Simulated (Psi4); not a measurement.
**HNO3 (nitric acid): B3LYP/6-31G(d) (spherical functions)**

What is the energy change on altering one bond length of HNO3 (nitric acid) at B3LYP/6-31G* (spherical functions)? 

Program for the calculation: Psi4 1.11.

2 further runs of the same task are left out: 1 that didn't finish, 1 set aside as unsound or not needed.

**1. Starting point**

HNO3: 5 atoms, total charge 0, spin state singlet. SMILES: `O=[N+]([O-])O`. Geometry: relaxed at PBE0-D4/def2-TZVP. This is one conformer, not always the lowest.

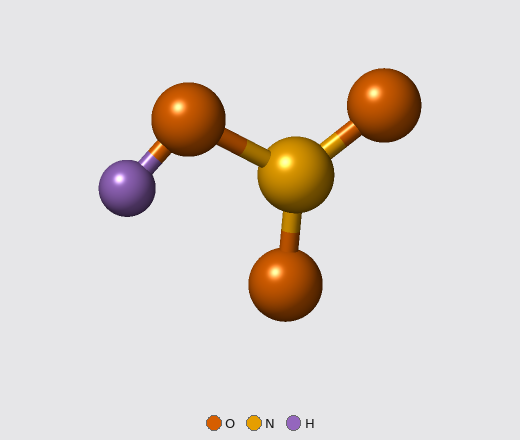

The structure, seen from a chosen angle (oxygen orange, nitrogen amber, hydrogen purple).

**2. Energy and gradient at B3LYP/6-31G(d) (spherical functions)**

Contents of job.py:

```python
import psi4

psi4.set_memory(2200000000)
psi4.set_num_threads(1)
psi4.set_output_file('psi4.out', False)

molecule = psi4.geometry("""
O
N 1 1.185656
O 2 1.200669 1 130.1653
O 2 1.38531 1 114.16663 3 179.9927
H 4 0.970144 2 103.14483 1 -179.99118
units angstrom
symmetry c1
no_reorient
no_com
""")

options = {'reference': 'rks', 'puream': True, 'e_convergence': 1e-09, 'd_convergence': 1e-08, 'scf_type': 'pk', 'dft_radial_points': 99, 'dft_spherical_points': 590}
psi4.set_options(options)

e_tot = psi4.gradient("b3lyp/6-31G*")
print('gradient / Eh bohr^-1')
print(e_tot.np.round(6))
for k, v in sorted(psi4.core.scalar_variables().items()):
    print(f'{k:45s} {v:18.10f}')
```

The run is started by

```bash
$ python job.py
```

psi4.out:

```text
Psi4 1.11 release

gradient() will perform analytic gradient computation.

   => Loading Basis Set <=

    Name: 6-31G*
    Role: ORBITAL
    Keyword: BASIS

         ---------------------------------------------------------
                                   SCF
                              RKS Reference
                        1 Threads,   2098 MiB Core
         ---------------------------------------------------------

  ==> Geometry <==

    Molecular point group: c1
    Full point group: C1

    Geometry (in Angstrom), charge = 0, multiplicity = 1:

       Center              X                  Y                   Z               Mass
    ------------   -----------------  -----------------  -----------------  -----------------
         O           -0.000045411714    -0.105196642842    -1.249548407320    15.994914619570
         N           -0.000045411714    -0.105196642842    -0.063892407320    14.003074004430
         O           -0.000045411714    -1.022732039718     0.710533084925    15.994914619570
         O            0.000115620519     1.158702987772     0.503242051078    15.994914619570
         H            0.000237418442     0.973228446428     1.455491262374     1.007825032230

  Running in c1 symmetry.

  Rotational constants: A =      0.44292  B =      0.41396  C =      0.21397 [cm^-1]
  Rotational constants: A =  13278.35407  B =  12410.06611  C =   6414.76785 [MHz]
  Nuclear repulsion =  127.635955948756916

  Charge       = 0
  Multiplicity = 1
  Electrons    = 32
  Nalpha       = 16
  Nbeta        = 16

  ==> Algorithm <==

  SCF Algorithm Type is PK.
  DIIS enabled.
  MOM disabled.
  Fractional occupation disabled.
  Guess Type is SAD.
  Energy threshold   = 1.00e-09
  Density threshold  = 1.00e-08
  Integral threshold = 1.00e-12

  ==> Primary Basis <==

  Basis Set: 6-31G*
    Blend: 6-31G*
    Number of shells: 26
    Number of basis functions: 58
    Number of Cartesian functions: 62
    Spherical Harmonics?: true
    Max angular momentum: 2

  ==> DFT Potential <==

   => LibXC <=

    Version 7.1.2

   => Composite Functional: B3LYP <=

    B3LYP Hyb-GGA Exchange-Correlation Functional

    Deriv               =              1
    GGA                 =           TRUE
    Meta                =          FALSE

    Exchange Hybrid     =           TRUE
    MP2 Hybrid          =          FALSE

   => Exchange Functionals <=

    0.0800   Slater exchange
    0.7200         Becke 88

   => Exact (HF) Exchange <=

    0.2000               HF

   => Correlation Functionals <=

    0.1900   Vosko, Wilk & Nusair (VWN5_RPA)
    0.8100   Lee, Yang & Parr

   => LibXC Density Thresholds  <==

    XC_HYB_GGA_XC_B3LYP:  1.00E-15

   => Molecular Quadrature <=

    Radial Scheme          =       TREUTLER
    Pruning Scheme         =           NONE
    Nuclear Scheme         =       TREUTLER

    Blocking Scheme        =         OCTREE
    BS radius alpha        =              1
    Pruning alpha          =              1
    Radial Points          =             99
    Spherical Points       =            590
    Total Points           =         276017
    Total Blocks           =           2085
    Max Points             =            256
    Max Functions          =             57
    Weights Tolerance      =       1.00E-15

  ==> Integral Setup <==

  Using in-core PK algorithm.
   Calculation information:
      Number of atoms:                   5
      Number of AO shells:              26
      Number of primitives:             64
      Number of atomic orbitals:        62
      Number of basis functions:        58

      Integral cutoff                 1.00e-12
      Number of threads:                 1

  Performing in-core PK
  Using 2929232 doubles for integral storage.
  We computed 60548 shell quartets total.
  Whereas there are 61776 unique shell quartets.

  ==> DiskJK: Disk-Based J/K Matrices <==

    J tasked:                  Yes
    K tasked:                  Yes
    wK tasked:                  No
    Memory [MiB]:             1148
    Schwarz Cutoff:          1E-12

  Cached 100.0% of DFT collocation blocks in 0.415 [GiB].

  Minimum eigenvalue in the overlap matrix is 5.3244512784E-03.
  Reciprocal condition number of the overlap matrix is 1.3021866413E-03.
    Using symmetric orthogonalization.

  ==> Pre-Iterations <==

  SCF Guess: Superposition of Atomic Densities via on-the-fly atomic UHF (no occupation information).

   -------------------------
    Irrep   Nso     Nmo
   -------------------------
     A         58      58
   -------------------------
    Total      58      58
   -------------------------

  ==> Iterations <==

                        Total Energy        Delta E     RMS |[F,P]|

   @RKS iter SAD:  -280.74397626688977   -2.80744e+02   0.00000e+00
   @RKS iter   1:  -280.65662169608225    8.73546e-02   1.36686e-02 DIIS/ADIIS
   @RKS iter   2:  -280.29977259591766    3.56849e-01   2.24578e-02 DIIS/ADIIS
   @RKS iter   3:  -280.86321590812372   -5.63443e-01   2.58466e-03 DIIS/ADIIS
   @RKS iter   4:  -280.86859783698532   -5.38193e-03   1.61285e-03 DIIS/ADIIS
   @RKS iter   5:  -280.87155899349790   -2.96116e-03   5.70014e-04 DIIS/ADIIS
   @RKS iter   6:  -280.87193967848589   -3.80685e-04   2.10340e-04 DIIS/ADIIS
   @RKS iter   7:  -280.87199691128615   -5.72328e-05   2.18712e-05 DIIS
   @RKS iter   8:  -280.87199752128856   -6.10002e-07   1.87652e-06 DIIS
   @RKS iter   9:  -280.87199752713497   -5.84640e-09   3.90046e-07 DIIS
   @RKS iter  10:  -280.87199752737149   -2.36525e-10   4.84714e-08 DIIS
   @RKS iter  11:  -280.87199752737746   -5.96856e-12   1.11407e-08 DIIS
   @RKS iter  12:  -280.87199752737718    2.84217e-13   1.34729e-09 DIIS
  Energy and wave function converged.

  ==> Post-Iterations <==

   Electrons on quadrature grid:
      Ntotal   =   31.9999999443 ; deviation = -5.568e-08

    Orbital Energies [Eh]
    ---------------------

    Doubly Occupied:

       1A    -19.244893     2A    -19.213340     3A    -19.212843
       4A    -14.645429     5A     -1.312860     6A     -1.124193
       7A     -1.096389     8A     -0.711885     9A     -0.596077
      10A     -0.595629    11A     -0.555583    12A     -0.486452
      13A     -0.378254    14A     -0.360381    15A     -0.347435
      16A     -0.324752

    Virtual:

      17A     -0.065989    18A      0.048850    19A      0.085301
      20A      0.267243    21A      0.392009    22A      0.624623
      23A      0.629516    24A      0.641581    25A      0.704851
      26A      0.776278    27A      0.834437    28A      0.837675
      29A      0.873187    30A      0.886790    31A      0.901571
      32A      0.964909    33A      0.989795    34A      1.018822
      35A      1.063497    36A      1.294616    37A      1.353946
      38A      1.408175    39A      1.551318    40A      1.593018
      41A      1.688889    42A      1.758674    43A      1.767057
      44A      1.773534    45A      1.787915    46A      1.945074
      47A      1.968734    48A      2.018499    49A      2.137462
      50A      2.170087    51A      2.456082    52A      2.483451
      53A      2.672006    54A      2.704670    55A      2.833381
      56A      2.860498    57A      2.948814    58A      3.096395

    Final Occupation by Irrep:
              A
    DOCC [    16 ]
    NA   [    16 ]
    NB   [    16 ]

  @RKS Final Energy:  -280.87199752737718

   => Energetics <=

    Nuclear Repulsion Energy =            127.6359559487569157
    One-Electron Energy =                -637.4497989346754139
    Two-Electron Energy =                 255.6221470414762962
    DFT Exchange-Correlation Energy =     -26.6803015829349697
    Empirical Dispersion Energy =           0.0000000000000000
    VV10 Nonlocal Energy =                  0.0000000000000000
    Total Energy =                       -280.8719975273771752

Computation Completed

Properties will be evaluated at   0.000000,   0.000000,   0.000000 [a0]

Properties computed using the SCF density matrix

 Multipole Moments:

 ------------------------------------------------------------------------------------
     Multipole            Electronic (a.u.)      Nuclear  (a.u.)        Total (a.u.)
 ------------------------------------------------------------------------------------

 L = 1.  Multiply by 2.5417464519 to convert [e a0] to [Debye]
 Dipole X            :         -0.0001207            0.0002228            0.0001021
 Dipole Y            :         -0.4959079            0.9128254            0.4169175
 Dipole Z            :         -0.5250377            1.3644923            0.8394546
 Magnitude           :                                                    0.9372856

 ------------------------------------------------------------------------------------

	total time  =          5 seconds =       0.08 minutes

         ------------------------------------------------------------
                                   SCF GRAD
         ------------------------------------------------------------

  ==> Geometry <==

    Molecular point group: c1
    Full point group: C1

    Geometry (in Angstrom), charge = 0, multiplicity = 1:

       Center              X                  Y                   Z               Mass
    ------------   -----------------  -----------------  -----------------  -----------------
         O           -0.000045411714    -0.105196642842    -1.249548407320    15.994914619570
         N           -0.000045411714    -0.105196642842    -0.063892407320    14.003074004430
         O           -0.000045411714    -1.022732039718     0.710533084925    15.994914619570
         O            0.000115620519     1.158702987772     0.503242051078    15.994914619570
         H            0.000237418442     0.973228446428     1.455491262374     1.007825032230

  Nuclear repulsion =  127.635955948756916

  ==> Basis Set <==

  Basis Set: 6-31G*
    Blend: 6-31G*
    Number of shells: 26
    Number of basis functions: 58
    Number of Cartesian functions: 62
    Spherical Harmonics?: true
    Max angular momentum: 2

  ==> DirectJKGrad: Integral-Direct SCF Gradients <==

    Gradient:                    1
    J tasked:                  Yes
    K tasked:                  Yes
    wK tasked:                  No
    Integrals threads:           1
    Schwarz Cutoff:          1E-12

  ==> DFT Potential <==

   => LibXC <=

    Version 7.1.2

   => Composite Functional: B3LYP <=

    B3LYP Hyb-GGA Exchange-Correlation Functional

    Deriv               =              1
    GGA                 =           TRUE
    Meta                =          FALSE

    Exchange Hybrid     =           TRUE
    MP2 Hybrid          =          FALSE

   => Exchange Functionals <=

    0.0800   Slater exchange
    0.7200         Becke 88

   => Exact (HF) Exchange <=

    0.2000               HF

   => Correlation Functionals <=

    0.1900   Vosko, Wilk & Nusair (VWN5_RPA)
    0.8100   Lee, Yang & Parr

   => LibXC Density Thresholds  <==

    XC_HYB_GGA_XC_B3LYP:  1.00E-15

   => Molecular Quadrature <=

    Radial Scheme          =       TREUTLER
    Pruning Scheme         =           NONE
    Nuclear Scheme         =       TREUTLER

    Blocking Scheme        =         OCTREE
    BS radius alpha        =              1
    Pruning alpha          =              1
    Radial Points          =             99
    Spherical Points       =            590
    Total Points           =         276017
    Total Blocks           =           2085
    Max Points             =            256
    Max Functions          =             57
    Weights Tolerance      =       1.00E-15

  -Total Gradient:
     Atom            X                  Y                   Z
    ------   -----------------  -----------------  -----------------
       1        0.000009302882    -0.000742776344     0.032380653904
       2       -0.000020611372    -0.006965428068    -0.006381624002
       3        0.000007500235     0.022610969017    -0.019414950861
       4        0.000002699666    -0.015922368185     0.001130176085
       5        0.000001108529     0.001025353834    -0.007718761465

	total time  =          1 seconds =       0.02 minutes
```

Standard output:

```text
gradient / Eh bohr^-1
[[ 9.0000e-06 -7.4300e-04  3.2381e-02]
 [-2.1000e-05 -6.9650e-03 -6.3820e-03]
 [ 8.0000e-06  2.2611e-02 -1.9415e-02]
 [ 3.0000e-06 -1.5922e-02  1.1300e-03]
 [ 1.0000e-06  1.0250e-03 -7.7190e-03]]
CURRENT ENERGY                                   -280.8719975274
CURRENT REFERENCE ENERGY                         -280.8719975274
DD SOLVATION ENERGY                                 0.0000000000
DFT FUNCTIONAL TOTAL ENERGY                      -280.8719975274
DFT TOTAL ENERGY                                 -280.8719975274
DFT VV10 ENERGY                                     0.0000000000
DFT XC ENERGY                                     -26.6803015829
GRID ELECTRONS ALPHA                               15.9999999722
GRID ELECTRONS BETA                                15.9999999722
GRID ELECTRONS TOTAL                               31.9999999443
NUCLEAR REPULSION ENERGY                          127.6359559488
ONE-ELECTRON ENERGY                              -637.4497989347
PCM POLARIZATION ENERGY                             0.0000000000
PE ENERGY                                           0.0000000000
SCF ITERATION ENERGY                             -280.8719975274
SCF ITERATIONS                                     12.0000000000
SCF TOTAL ENERGY                                 -280.8719975274
TWO-ELECTRON ENERGY                               255.6221470415
XC GRID RADIAL POINTS                              99.0000000000
XC GRID SPHERICAL POINTS                          590.0000000000
XC GRID TOTAL POINTS                           276017.0000000000
```

Wall time 7.2 s (1 thread of Intel Xeon 6975P-C (Granite Rapids), shared host); peak memory 0.66 GiB.

(Continued in part 2 of 2.)
